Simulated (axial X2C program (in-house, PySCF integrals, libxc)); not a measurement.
**Relativistic diatomic calculation, with input and output: SbN**

System: SbN, single determinant with Ω = 1 (not the lowest found).
Method: PBE0, two-component X2C with atomic mean-field Coulomb and Gaunt terms, Sb dyall-cv3z, N dyall-av3z (cores contracted) (axial X2C program (in-house, PySCF integrals, libxc)).

## Results in brief

| quantity | value |
| --- | --- |
| outcome | converged |
| bond length rₑ | 1.988 Å |
| ωₑ | 618.7 cm⁻¹ |
| energy at the minimum | −6532.36837 hartree |
| depth below the fragments | 1.41 eV |
| hardware | 1 thread of AMD EPYC (Zen 4), 24 GiB of memory available, shared host |
| wall time | 8.9 s |
| peak memory | 0.64 GiB |

## Notes

Limits: 9 of the 10 points asked for were kept; at some distances an empty level lies below a filled one, since the occupations are held fixed.

## The input
```
{"zs": [51, 7], "q": 0, "bas": ["dyall-cv3z", "dyall-av3z"], "levels": ["PBE0", "HF", "TPSS"], "cc": true, "r0": 1.93, "thr": -1.0, "nmax": 90, "npts": 10, "nst": 2, "ntry": 6}
```

The line is the task of a batch: nuclear charges, charge, bases, the levels to run, a first guess of the distance and further settings. This report covers PBE0 with spin-orbit coupling. The log is that of the reference distance 1.81 Å, started from orbitals converged before.

Launched within a batch (the task file carries these settings):
```bash
python <driver script> task.json out
```

## Output
```
two-component X2C + atomic mean field  PBE0
basis functions 181  fitting functions 940  grid points 5076
iter        total energy     max residual
   1      -6532.353520840     4.43e-05
   2      -6532.353520841     6.08e-06
converged
one-electron -9174.72234369  Coulomb 2720.29901255  exact exchange -43.95278918  xc functional -134.57316926  nuclear repulsion 104.37362668  atomic mean-field constant -3.77785795
```

## The points of the curve

| R (Å) | E (hartree) | dipole (D; origin at the first atom, positive when the second is positive) | highest filled (eV) | lowest empty (eV) |
| --- | --- | --- | --- | --- |
| 1.575 | −6532.237547 | −1.88 | −4.95 | −5.88 |
| 1.647 | −6532.291942 | −2.10 | −5.12 | −5.59 |
| 1.701 | −6532.320145 | −2.24 | −5.24 | −5.40 |
| 1.756 | −6532.340071 | −2.36 | −5.36 | −5.23 |
| 1.810 | −6532.353521 | −2.45 | −5.47 | −5.08 |
| 1.873 | −6532.362949 | −2.52 | −5.60 | −4.92 |
| 1.937 | −6532.367403 | −2.55 | −5.70 | −4.78 |
| 2.018 | −6532.368096 | −2.54 | −5.81 | −4.63 |
| 2.118 | −6532.364163 | −2.49 | −5.91 | −4.49 |

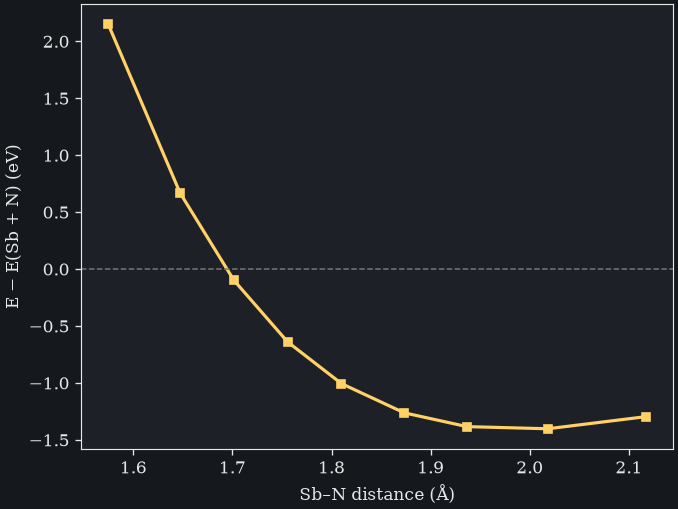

*Energy at 9 bond lengths, for one set of occupations held fixed; the line joins the points.*

A polynomial of degree 4 through 6 points gives rₑ = 1.988 Å, ωₑ = 618.7 cm⁻¹, ωₑxₑ = 5.8 cm⁻¹ and Bₑ = 0.3398 cm⁻¹. The minimum lies 1.41 eV below Sb + N, each computed as one determinant at the same level.

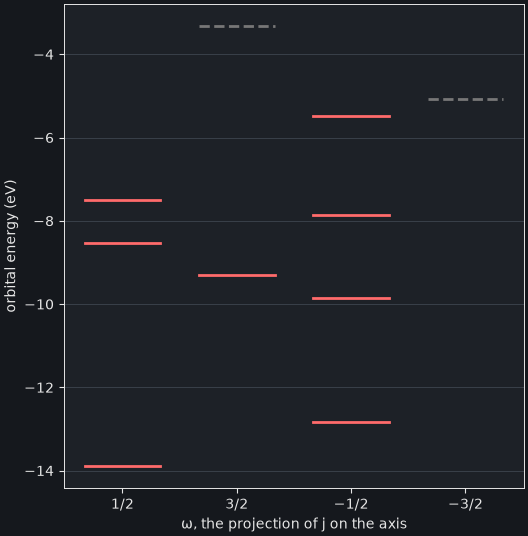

*Orbital energies near the frontier at 1.81 Å, filled (solid) and empty (dashed).*

The highest filled spinor (−1/2; 61 % Sb p, 21 % N p) lies at −5.47 eV, the lowest empty one (−3/2; 47 % Sb p, 47 % N p) at −5.08 eV.
